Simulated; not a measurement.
# KS3: a trial structure relaxed, part 2 of 4

Where does KS3 go from the start given, ReO3 type (Pm-3m, No. 221)?

DFT PBE, scalar-relativistic, plane waves, PAW. Earlier steps stand in the parts before.

### Step 3. Coarse relaxation

input.yaml reads:

```yaml
crystal:
  lattice:
    - [5.0138146863, 0.0, 0.0]
    - [0.0, 5.0138146863, 0.0]
    - [0.0, 0.0, 5.0138146863]
  atoms:
    - { symbol: K, position: [0.0, 0.0, 0.0] }
    - { symbol: S, position: [0.5, 0.0, 0.0] }
    - { symbol: S, position: [0.0, 0.5, 0.0] }
    - { symbol: S, position: [0.0, 0.0, 0.5] }
basis:
  ecutwfc: 420
kpoints:
  mp_grid: { grid: [4, 4, 4] }
hamiltonian:
  xc: pbe
scf:
  occupations: { method: gaussian, width: 0.1 }
  lower_state_search: "off"
output:
  forces: true
  stress: true
  eigenvalues: true
relax:
  adjacent_minimum: "off"
  f_tol: 0.04
  max_steps: 70
  cell: { stress_tol: 0.4 }
```

Run with:

```bash
$ dft run input.yaml --threads 1 --pin off --max-ram 2560MiB --backend cpu --events-out ev --progress --plain --runs-dir out
```

What it wrote:

```text
Warning: RAYON_NUM_THREADS=1 ignored (pool sized by the plan → 1); use --threads N
Engine: dft, x86_64-unknown-linux-gnu
Pseudopotentials: kind: paw
Pseudopotential: K, paw, valence charge 9, recommended cutoff 420 eV (normal), K.paw
Pseudopotential: S, paw, valence charge 6, recommended cutoff 420 eV (normal), S.paw
Functional definition: PBE
  parameter kappa = 0.804
  parameter beta = 0.06672455060314922
  exchange = pbe_x(kappa = kappa, mu = beta*pi^2/3)
  correlation = pbe_c(beta = beta)
Crystal: 4 atoms, lattice volume = 126.039 Å³
Basis set: ecut = 420 eV, 2517 PW (Γ), exchange–correlation on 72×72×72 points (8 copies of the dense FFT grid, shifted against one another)
Bands: 18, of which v1, the nominal top of the filled ones, is band 14 counted from 1 (13 counted from 0)
Symmetry: 48 space group operations
Space group: Pm-3m (ITA 221), of the structure as read, at distance tolerance 5.0e-5 Å
k-points: 10 of 64
Non-local potential: K, projectors of the file, l = 0: 3, l = 1: 2, l = 2: 2
Non-local potential: S, projectors of the file, l = 0: 2, l = 1: 2, l = 2: 2
PAW form: soft (Blöchl's): semilocal exchange-correlation on the pseudo side does not see the compensation charge
PAW one-centre angular grid: K, 110 points (default); XC on 64 Gauss nodes
PAW one-centre angular grid: S, 110 points (default); XC on 64 Gauss nodes
Initial density: superposition of atomic densities (neutral atoms: chi_scale 0, normalization atom), corrected by the library's trained network
Initial wavefunctions: pseudopotential atomic-orbital guess
Functional: x = pbe(κ = 0.804, μ = 0.2195149727645171), c = pbe(β = 0.06672455060314922)
SCF iter   1: F=—  HF=-4236.838099 eV  |F-HF|=—  |Δ(HF+E_count)|=         —  Δρ=7.79e-3  dr2=7.02e-2  ethr=1.77e-3  ⟨swp⟩=6.0  Hψ=980  notcnv=0
preconditioner: auto → LDOS  [insulator: Δε(μ)=0.313 eV  Ē_g=9.466 eV  σ=0.100 eV  W_gap=0.81  n_scr=18 (ndim 8)  ℏωp=16.5 eV  f_vac=0.164  D(μ)=2.83/eV (n_scr^D=18)  ε∞_Penn≈4.1  β→1.0]
SCF iter   2: F=—  HF=-4236.825967 eV  |F-HF|=—  |Δ(HF+E_count)|=   1.21e-2  Δρ=4.51e-3  dr2=1.81e-2  ethr=2.60e-4  ⟨swp⟩=2.0  Hψ=394  notcnv=0  defer=2
SCF iter   3: F=—  HF=-4236.822009 eV  |F-HF|=—  |Δ(HF+E_count)|=   3.96e-3  Δρ=3.72e-4  dr2=2.72e-4  ethr=6.70e-5  ⟨swp⟩=2.5  Hψ=301  notcnv=0  defer=2
SCF iter   4: F=—  HF=-4236.822007 eV  |F-HF|=—  |Δ(HF+E_count)|=   1.58e-6  Δρ=9.96e-5  dr2=8.31e-6  ethr=1.01e-6  ⟨swp⟩=2.1  Hψ=282  notcnv=0  defer=2
SCF iter   5: F=—  HF=-4236.822582 eV  |F-HF|=—  |Δ(HF+E_count)|=   5.74e-4  Δρ=1.44e-5  dr2=1.92e-7  ethr=3.08e-8  ⟨swp⟩=2.8  Hψ=321  notcnv=0  defer=2
SCF iter   6: F=-4236.822582 eV  HF=-4236.822582 eV  |F-HF|=6.38e-10  |Δ(HF+E_count)|=   2.45e-8  Δρ=2.24e-6  dr2=4.39e-9  ethr=3.70e-10  ⟨swp⟩=6.5  Hψ=896  notcnv=0
SCF 1 converged in 6 iterations: F = -4236.822582 eV  dr2 = 4.39e-9
relax step   1: F+E_penalty+E_count = -4236.82258153 eV  Δ(F+E_penalty+E_count) = +0.000e0 eV  max|allowed force component| = 2.367e-30 eV/Å  Δτ_max = 0.0000 Å  P = +7.499 GPa  Ω = 126.039 Å³  (6 SCF iters, dr2 threshold 1.00e-7 eV, accepted)
Crystal: 4 atoms, lattice volume = 145.385 Å³
Basis set: ecut = 420 eV, 2897 PW (Γ), exchange–correlation on 72×72×72 points (8 copies of the dense FFT grid, shifted against one another)
Initial density: handed on by an earlier stage of this run
Initial wavefunctions: those handed on with the density
iter 1 solved again at ethr=1.40e-4 eV; its pass at ethr=3.10e-3 eV (dr2=3.79e-2 eV) is discarded
SCF iter   1: F=—  HF=-4237.474696 eV  |F-HF|=—  |Δ(HF+E_count)|=         —  Δρ=3.00e-3  dr2=3.90e-2  ethr=1.40e-4  ⟨swp⟩=1.0  Hψ=1085  notcnv=0
preconditioner: auto → LDOS  [insulator: Δε(μ)=0.208 eV  Ē_g=9.104 eV  σ=0.100 eV  W_gap=0.80  n_scr=18 (ndim 8)  ℏωp=15.4 eV  f_vac=0.193  D(μ)=3.59/eV (n_scr^D=26)  ε∞_Penn≈3.9  β→1.0]
SCF iter   2: F=—  HF=-4237.463466 eV  |F-HF|=—  |Δ(HF+E_count)|=   1.12e-2  Δρ=3.07e-3  dr2=8.29e-3  ethr=1.40e-4  ⟨swp⟩=2.1  Hψ=321  notcnv=0
SCF iter   3: F=—  HF=-4237.462663 eV  |F-HF|=—  |Δ(HF+E_count)|=   8.02e-4  Δρ=3.06e-4  dr2=3.17e-4  ethr=3.07e-5  ⟨swp⟩=2.9  Hψ=318  notcnv=0
SCF iter   4: F=—  HF=-4237.463150 eV  |F-HF|=—  |Δ(HF+E_count)|=   4.86e-4  Δρ=5.92e-5  dr2=8.06e-6  ethr=1.17e-6  ⟨swp⟩=2.2  Hψ=278  notcnv=0
SCF iter   5: F=-4237.463150 eV  HF=-4237.463150 eV  |F-HF|=8.89e-10  |Δ(HF+E_count)|=   3.86e-7  Δρ=1.13e-5  dr2=1.50e-7  ethr=1.48e-9  ⟨swp⟩=5.3  Hψ=1015  notcnv=0
SCF 2 converged in 5 iterations: F = -4237.463150 eV  dr2 = 1.50e-7
relax step   2: F+E_penalty+E_count = -4237.46315013 eV  Δ(F+E_penalty+E_count) = -6.406e-1 eV  max|allowed force component| = 2.056e-30 eV/Å  Δτ_max = 0.0000 Å  P = +3.542 GPa  Ω = 145.385 Å³  energy of the carried Pulay correction = -1.752e-4 eV  (5 SCF iters, dr2 threshold 4.00e-7 eV, accepted)
Crystal: 4 atoms, lattice volume = 166.617 Å³
Basis set: ecut = 420 eV, 3239 PW (Γ), exchange–correlation on 72×72×72 points (8 copies of the dense FFT grid, shifted against one another)
iter 1 solved again at ethr=1.38e-4 eV; its pass at ethr=3.10e-3 eV (dr2=3.72e-2 eV) is discarded
SCF iter   1: F=—  HF=-4237.780492 eV  |F-HF|=—  |Δ(HF+E_count)|=         —  Δρ=2.70e-3  dr2=3.88e-2  ethr=1.38e-4  ⟨swp⟩=1.0  Hψ=1105  notcnv=0
preconditioner: auto → LDOS  [metal: Δε(μ)=0.073 eV  Ē_g=8.899 eV  σ=0.100 eV  W_gap=0.39  n_scr=26 (ndim 8)  ℏωp=14.4 eV  f_vac=0.225  D(μ)=5.54/eV (n_scr^D=32)  β→1.0]
SCF iter   2: F=—  HF=-4237.769514 eV  |F-HF|=—  |Δ(HF+E_count)|=   1.10e-2  Δρ=3.19e-3  dr2=9.86e-3  ethr=1.38e-4  ⟨swp⟩=2.2  Hψ=317  notcnv=0
SCF iter   3: F=—  HF=-4237.768765 eV  |F-HF|=—  |Δ(HF+E_count)|=   7.49e-4  Δρ=5.48e-4  dr2=1.08e-3  ethr=3.65e-5  ⟨swp⟩=2.1  Hψ=286  notcnv=0
SCF iter   4: F=—  HF=-4237.768563 eV  |F-HF|=—  |Δ(HF+E_count)|=   2.02e-4  Δρ=1.46e-4  dr2=7.48e-5  ethr=4.01e-6  ⟨swp⟩=1.9  Hψ=266  notcnv=0
SCF iter   5: F=—  HF=-4237.768640 eV  |F-HF|=—  |Δ(HF+E_count)|=   7.76e-5  Δρ=3.02e-5  dr2=2.72e-6  ethr=2.77e-7  ⟨swp⟩=2.1  Hψ=288  notcnv=0
SCF iter   6: F=-4237.768640 eV  HF=-4237.768640 eV  |F-HF|=1.73e-9  |Δ(HF+E_count)|=   7.63e-8  Δρ=4.17e-6  dr2=3.74e-8  ethr=1.48e-9  ⟨swp⟩=7.3  Hψ=935  notcnv=0
SCF 3 converged in 6 iterations: F = -4237.768640 eV  dr2 = 3.74e-8
relax step   3: F+E_penalty+E_count = -4237.76864034 eV  Δ(F+E_penalty+E_count) = -3.055e-1 eV  max|allowed force component| = 8.248e-31 eV/Å  Δτ_max = 0.0000 Å  P = +1.313 GPa  Ω = 166.617 Å³  energy of the carried Pulay correction = -3.411e-4 eV  (6 SCF iters, dr2 threshold 4.00e-7 eV, accepted)
Crystal: 4 atoms, lattice volume = 182.264 Å³
Basis set: ecut = 420 eV, 3575 PW (Γ), exchange–correlation on 72×72×72 points (8 copies of the dense FFT grid, shifted against one another)
iter 1 solved again at ethr=7.39e-5 eV; its pass at ethr=3.10e-3 eV (dr2=2.00e-2 eV) is discarded
SCF iter   1: F=—  HF=-4237.852644 eV  |F-HF|=—  |Δ(HF+E_count)|=         —  Δρ=1.93e-3  dr2=2.08e-2  ethr=7.39e-5  ⟨swp⟩=1.0  Hψ=1095  notcnv=0
preconditioner: auto → LDOS  [insulator: Δε(μ)=0.148 eV  Ē_g=8.804 eV  σ=0.100 eV  W_gap=0.62  n_scr=26 (ndim 8)  ℏωp=13.8 eV  f_vac=0.240  D(μ)=7.18/eV (n_scr^D=56)  ε∞_Penn≈3.4  β→1.0]
SCF iter   2: F=—  HF=-4237.846323 eV  |F-HF|=—  |Δ(HF+E_count)|=   6.32e-3  Δρ=2.40e-3  dr2=6.26e-3  ethr=7.39e-5  ⟨swp⟩=2.2  Hψ=312  notcnv=0
SCF iter   3: F=—  HF=-4237.845692 eV  |F-HF|=—  |Δ(HF+E_count)|=   6.31e-4  Δρ=4.61e-4  dr2=8.12e-4  ethr=2.32e-5  ⟨swp⟩=1.9  Hψ=285  notcnv=0
SCF iter   4: F=—  HF=-4237.845544 eV  |F-HF|=—  |Δ(HF+E_count)|=   1.48e-4  Δρ=1.34e-4  dr2=6.70e-5  ethr=3.01e-6  ⟨swp⟩=1.9  Hψ=263  notcnv=0
SCF iter   5: F=—  HF=-4237.845647 eV  |F-HF|=—  |Δ(HF+E_count)|=   1.02e-4  Δρ=3.23e-5  dr2=3.37e-6  ethr=2.48e-7  ⟨swp⟩=2.1  Hψ=286  notcnv=0
SCF iter   6: F=-4237.845646 eV  HF=-4237.845646 eV  |F-HF|=9.45e-10  |Δ(HF+E_count)|=   2.08e-7  Δρ=3.73e-6  dr2=3.42e-8  ethr=1.48e-9  ⟨swp⟩=6.9  Hψ=907  notcnv=0
SCF 4 converged in 6 iterations: F = -4237.845646 eV  dr2 = 3.42e-8
relax step   4: F+E_penalty+E_count = -4237.84564636 eV  Δ(F+E_penalty+E_count) = -7.701e-2 eV  max|allowed force component| = 4.000e-30 eV/Å  Δτ_max = 0.0000 Å  P = +0.328 GPa  Ω = 182.264 Å³  energy of the carried Pulay correction = -4.490e-4 eV  (6 SCF iters, dr2 threshold 4.00e-7 eV, accepted)
Basis set: ecut = 420 eV, 3575 PW (Γ), exchange–correlation on 80×80×80 points (8 copies of the dense FFT grid, shifted against one another)
Initial wavefunctions: pseudopotential atomic-orbital guess (no wavefunctions were taken with the density)
iter 1 solved again at ethr=2.49e-7 eV; its pass at ethr=3.10e-3 eV (dr2=6.71e-5 eV) is discarded
SCF iter   1: F=—  HF=-4237.857167 eV  |F-HF|=—  |Δ(HF+E_count)|=         —  Δρ=2.96e-4  dr2=2.21e-5  ethr=2.49e-7  ⟨swp⟩=3.1  Hψ=1499  notcnv=0
preconditioner: auto → LDOS  [insulator: Δε(μ)=0.144 eV  Ē_g=8.865 eV  σ=0.100 eV  W_gap=0.60  n_scr=26 (ndim 8)  ℏωp=13.8 eV  f_vac=0.236  D(μ)=6.90/eV (n_scr^D=56)  ε∞_Penn≈3.4  β→1.0]
SCF iter   2: F=—  HF=-4237.857721 eV  |F-HF|=—  |Δ(HF+E_count)|=   5.53e-4  Δρ=4.91e-5  dr2=2.91e-6  ethr=8.18e-8  ⟨swp⟩=2.0  Hψ=316  notcnv=0
SCF iter   3: F=—  HF=-4237.857721 eV  |F-HF|=—  |Δ(HF+E_count)|=   8.32e-7  Δρ=1.55e-5  dr2=2.60e-7  ethr=1.08e-8  ⟨swp⟩=2.0  Hψ=247  notcnv=0
SCF iter   4: F=—  HF=-4237.857721 eV  |F-HF|=—  |Δ(HF+E_count)|=   4.91e-9  Δρ=2.78e-6  dr2=9.61e-9  ethr=9.64e-10  ⟨swp⟩=2.1  Hψ=299  notcnv=0
SCF iter   5: F=-4237.857721 eV  HF=-4237.857721 eV  |F-HF|=5.57e-10  |Δ(HF+E_count)|=  9.62e-10  Δρ=6.47e-7  dr2=5.27e-10  ethr=9.48e-12  ⟨swp⟩=5.5  Hψ=827  notcnv=0
SCF 5 converged in 5 iterations: F = -4237.857721 eV  dr2 = 5.27e-10
relax step   5: F+E_penalty+E_count = -4237.85772133 eV  Δ(F+E_penalty+E_count) = -1.207e-2 eV  max|allowed force component| = 5.292e-30 eV/Å  Δτ_max = 0.0000 Å  P = +0.444 GPa  Ω = 182.264 Å³  stress off target by 4.44e-1 GPa  SCF on the basis re-selected at this cell (its energy is not comparable with the rows above)  (5 SCF iters)
basis re-selected at this cell: Δ(F+E_penalty+E_count) = -1.207e-2 eV, ΔP = +0.116 GPa vs the last step (what re-selecting the basis moved, of the pressure what is left beyond the Pulay correction that the steps carried, after the strain that the cell walked since its last selection, with what the two solves' SCF thresholds leave and, on support functions, any second-order correction that the steps lacked; it is no measure of the basis error at this ecutwfc). The dense FFT grid was sized anew with the basis: this SCF ran on 40×40×40 points, the steps before it on 36×36×36, so part of this shift can come from that change (see relax.cell in the input reference). This SCF's stress stands 4.44e-1 GPa from its target on what of the cell is left free (relax.cell.stress_tol is 4.00e-1 GPa) and its largest allowed force component is 5.29e-30 eV/Å (relax.f_tol is 4.00e-2 eV/Å): not within both, so this SCF does not close the relaxation
Crystal: 4 atoms, lattice volume = 191.659 Å³
Basis set: ecut = 420 eV, 3743 PW (Γ), exchange–correlation on 80×80×80 points (8 copies of the dense FFT grid, shifted against one another)
iter 1 solved again at ethr=2.91e-5 eV; its pass at ethr=3.10e-3 eV (dr2=7.86e-3 eV) is discarded
SCF iter   1: F=—  HF=-4237.874345 eV  |F-HF|=—  |Δ(HF+E_count)|=         —  Δρ=1.19e-3  dr2=7.83e-3  ethr=2.91e-5  ⟨swp⟩=1.0  Hψ=1121  notcnv=0
preconditioner: auto → LDOS  [insulator: Δε(μ)=0.122 eV  Ē_g=8.760 eV  σ=0.100 eV  W_gap=0.55  n_scr=26 (ndim 8)  ℏωp=13.4 eV  f_vac=0.253  D(μ)=8.39/eV (n_scr^D=80)  ε∞_Penn≈3.3  β→1.0]
SCF iter   2: F=—  HF=-4237.871634 eV  |F-HF|=—  |Δ(HF+E_count)|=   2.71e-3  Δρ=1.57e-3  dr2=2.82e-3  ethr=2.90e-5  ⟨swp⟩=2.5  Hψ=306  notcnv=0
SCF iter   3: F=—  HF=-4237.871560 eV  |F-HF|=—  |Δ(HF+E_count)|=   7.41e-5  Δρ=2.99e-4  dr2=3.77e-4  ethr=1.04e-5  ⟨swp⟩=1.9  Hψ=288  notcnv=0
SCF iter   4: F=—  HF=-4237.871937 eV  |F-HF|=—  |Δ(HF+E_count)|=   3.78e-4  Δρ=1.07e-4  dr2=3.94e-5  ethr=1.40e-6  ⟨swp⟩=1.9  Hψ=266  notcnv=0
SCF iter   5: F=—  HF=-4237.871933 eV  |F-HF|=—  |Δ(HF+E_count)|=   4.40e-6  Δρ=2.50e-5  dr2=1.72e-6  ethr=1.46e-7  ⟨swp⟩=2.1  Hψ=289  notcnv=0
SCF iter   6: F=-4237.871934 eV  HF=-4237.871934 eV  |F-HF|=7.27e-9  |Δ(HF+E_count)|=   6.31e-7  Δρ=3.54e-6  dr2=4.12e-8  ethr=1.48e-9  ⟨swp⟩=6.2  Hψ=864  notcnv=0
SCF 6 converged in 6 iterations: F = -4237.871934 eV  dr2 = 4.12e-8
relax step   6: F+E_penalty+E_count = -4237.87193352 eV  Δ(F+E_penalty+E_count) = -1.421e-2 eV  max|allowed force component| = 3.653e-30 eV/Å  Δτ_max = 0.0000 Å  P = +0.060 GPa  Ω = 191.659 Å³  energy of the carried Pulay correction = -6.829e-5 eV  (6 SCF iters, dr2 threshold 4.00e-7 eV, accepted)
iter 1 solved again at ethr=2.56e-7 eV; its pass at ethr=3.10e-3 eV (dr2=6.90e-5 eV) is discarded
SCF iter   1: F=—  HF=-4237.871560 eV  |F-HF|=—  |Δ(HF+E_count)|=         —  Δρ=1.28e-5  dr2=1.29e-7  ethr=2.56e-7  ⟨swp⟩=3.2  Hψ=1461  notcnv=0
preconditioner: auto → LDOS  [insulator: Δε(μ)=0.113 eV  Ē_g=8.799 eV  σ=0.100 eV  W_gap=0.52  n_scr=26 (ndim 8)  ℏωp=13.4 eV  f_vac=0.249  D(μ)=8.29/eV (n_scr^D=80)  ε∞_Penn≈3.3  β→1.0]
SCF iter   2: F=—  HF=-4237.871980 eV  |F-HF|=—  |Δ(HF+E_count)|=   4.20e-4  Δρ=1.17e-5  dr2=2.22e-7  ethr=4.77e-10  ⟨swp⟩=2.2  Hψ=330  notcnv=0
SCF iter   3: F=—  HF=-4237.871980 eV  |F-HF|=—  |Δ(HF+E_count)|=   2.94e-8  Δρ=2.70e-6  dr2=1.28e-8  ethr=4.77e-10  ⟨swp⟩=1.4  Hψ=209  notcnv=0
SCF iter   4: F=-4237.871980 eV  HF=-4237.871980 eV  |F-HF|=2.64e-11  |Δ(HF+E_count)|=   9.89e-9  Δρ=6.87e-7  dr2=1.21e-9  ethr=9.48e-12  ⟨swp⟩=4.4  Hψ=913  notcnv=0
SCF 7 converged in 4 iterations: F = -4237.871980 eV  dr2 = 1.21e-9
relax step   7: F+E_penalty+E_count = -4237.87198028 eV  Δ(F+E_penalty+E_count) = -4.677e-5 eV  max|allowed force component| = 3.344e-30 eV/Å  Δτ_max = 0.0000 Å  P = +0.059 GPa  Ω = 191.659 Å³  stress off target by 5.94e-2 GPa  SCF on the basis re-selected at this cell (its energy is not comparable with the rows above)  (4 SCF iters)
basis re-selected at this cell: Δ(F+E_penalty+E_count) = -4.677e-5 eV, ΔP = -0.001 GPa vs the last step (what re-selecting the basis moved, of the pressure what is left beyond the Pulay correction that the steps carried, after the strain that the cell walked since its last selection, with what the two solves' SCF thresholds leave and, on support functions, any second-order correction that the steps lacked; it is no measure of the basis error at this ecutwfc). This SCF's stress stands 5.94e-2 GPa from its target on what of the cell is left free (relax.cell.stress_tol is 4.00e-1 GPa) and its largest allowed force component is 3.34e-30 eV/Å (relax.f_tol is 4.00e-2 eV/Å): within both
SCF converged after 4 iterations
Free energy (F): -4237.871980 eV
Harris-Foulkes:  -4237.871980 eV  (|F-HF|=2.64e-11)
Internal energy: -4237.830550 eV  (E = F + TS)
E sigma→0 (E₀):  -4237.851265 eV
Entropy (-TS):   -0.041431 eV (-10.358 meV/atom)
Fermi energy:    -1.793294 eV
--- Per-component energies (eV) ---
  E_band       = -238.897199
  E_kinetic    = 563.635885
  E_local      = -1627.810738  (includes V_loc(G=0)·N_el)
  E_nonlocal   = 99.507283
  E_hartree    = 591.729610
  E_xc         = -417.015232
  E_vxc        = -414.127211  (∫ρ·V_xc dr)
  E_paw        = -2582.293183  (= ΣΔE_a)
  E_vpaw       = -43.561587  (= ΣTr[D̂ρ^β])
  E_aug_tail   = 0.000002  (compensation charges beyond the density's cutoff)
  E_ewald      = -865.584176
  E_smearing   = -0.041431  (= −TS)
  E_closure    = -0.000000  (closes the sum)
  Σ components = -4237.871980   (vs F -4237.871980, Δ=0.00e0)
--- Forces (eV/Å), atoms counted from 1 ---
  atom   1  K      0.00000000    -0.00000000     0.00000000
  atom   2  S      0.00000000    -0.00000000    -0.00000000
  atom   3  S      0.00000000    -0.00000000    -0.00000000
  atom   4  S      0.00000000    -0.00000000     0.00000000
  max |Σ_I F_I| component: 7.66e-30 eV/Å
--- Stress (GPa, compression-positive) ---
        0.059396      -0.000000      -0.000000
       -0.000000       0.059396      -0.000000
       -0.000000      -0.000000       0.059396
  P = ⅓ Tr σ = 0.0594 GPa (0.594 kbar)
--- Band table (eV; the first three rows and the last of 10) ---
  k-point 0: bands = ["-29.1668", "-12.8457", "-12.8457", "-12.8457", "-12.5168", "-12.2242", "-12.2242", "-2.5154", "-2.5154", "-2.5154", "-1.8729", "-1.8729", "-1.8729", "-1.4691", "-1.4691", "-1.4691", "3.8128", "5.3440"]
  k-point 1: bands = ["-29.1665", "-13.1879", "-12.8448", "-12.8448", "-12.4310", "-12.2229", "-11.8757", "-2.5560", "-2.4414", "-2.4414", "-1.9520", "-1.9520", "-1.9148", "-1.8757", "-1.5272", "-1.5272", "4.2836", "5.4180"]
  k-point 2: bands = ["-29.1662", "-13.3757", "-12.8439", "-12.8439", "-12.4197", "-12.2215", "-11.6029", "-2.5745", "-2.3049", "-2.3049", "-2.2689", "-2.1080", "-2.1080", "-1.9556", "-1.5677", "-1.5677", "5.2899", "5.3408"]
  k-point 9: bands = ["-29.1650", "-13.3694", "-13.3694", "-13.3694", "-11.5994", "-11.5994", "-11.5994", "-3.2602", "-2.7544", "-2.7544", "-2.7544", "-2.1725", "-2.1725", "-1.4338", "-1.4338", "-1.4338", "5.0294", "6.5224"]
--- Relaxed structure (5 steps of the walk, 5 accepted, 2 SCFs on fresh bases) ---
  F+E_penalty+E_count = -4237.87198028 eV   max|allowed force component| = 3.344e-30 eV/Å   (the final SCF, on the basis selected at the relaxed cell)
  cell:  # Å, volume = 191.6595 Å³
    - [5.765585882220707, -6.066679324819793e-33, -2.0543252740130515e-33]
    - [4.1407493804325564e-33, 5.765585882220707, 0.0]
    - [-2.8246972517679455e-33, 2.5679065925163143e-34, 5.765585882220707]
  atoms:
    - { symbol: K, position: [1.592132491311968e-48, 4.861690285970478e-49, 3.75288372952107e-49] }
    - { symbol: S, position: [0.5000000000000001, 1.3684555315672042e-48, -3.848781182532762e-49] }
    - { symbol: S, position: [1.2187807078020412e-47, 0.5000000000000001, -1.0803756191045505e-48] }
    - { symbol: S, position: [7.569269658981098e-48, 1.1492888253396441e-49, 0.5000000000000001] }
```

It took 11 s on 1 thread of Intel Xeon 6975P-C (Granite Rapids), shared host; peak memory 0.41 GiB.

Relaxation path:

```csv
step,energy from step 1 (eV/cell),largest force component (eV/Å),pressure (GPa),volume (Å³)
1,0.0000,0.0000,7.50,126.04
2,-0.6406,0.0000,3.54,145.39
3,-0.9461,0.0000,1.31,166.62
4,-1.0231,0.0000,0.33,182.26
5,-1.0351,0.0000,0.44,182.26
6,-1.0494,0.0000,0.06,191.66
7,-1.0494,0.0000,0.06,191.66
```

Step 1 is the start. Steps 5, 7 each repeat the geometry before them on a plane-wave basis chosen anew, so the energy can jump there without any move.

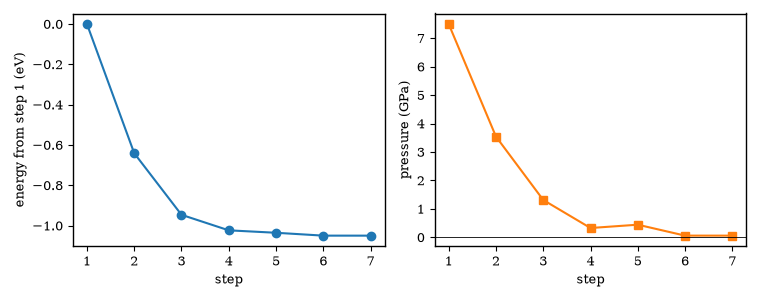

Energy and pressure along the relaxation.

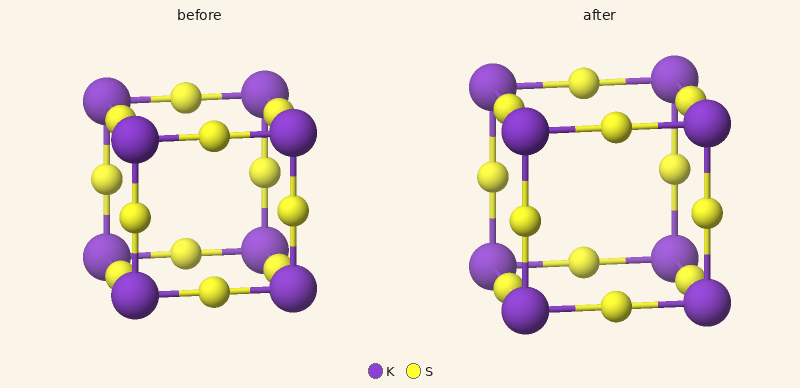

Before and after, at one scale.

|  | before | after | change |
| --- | --- | --- | --- |
| a (Å) | 5.014 | 5.766 | +15.0 % |
| b (Å) | 5.014 | 5.766 | +15.0 % |
| c (Å) | 5.014 | 5.766 | +15.0 % |
| volume (Å³/atom) | 31.51 | 47.91 | +52.1 % |
| shortest distance (Å) | 2.507 | 2.883 | +15.0 % |
| space group (0.01 Å) | Pm-3m | Pm-3m | same |

The run keeps the 48 symmetry operations of the start, so it could not have lowered the symmetry.

[end of part 2 of 4]
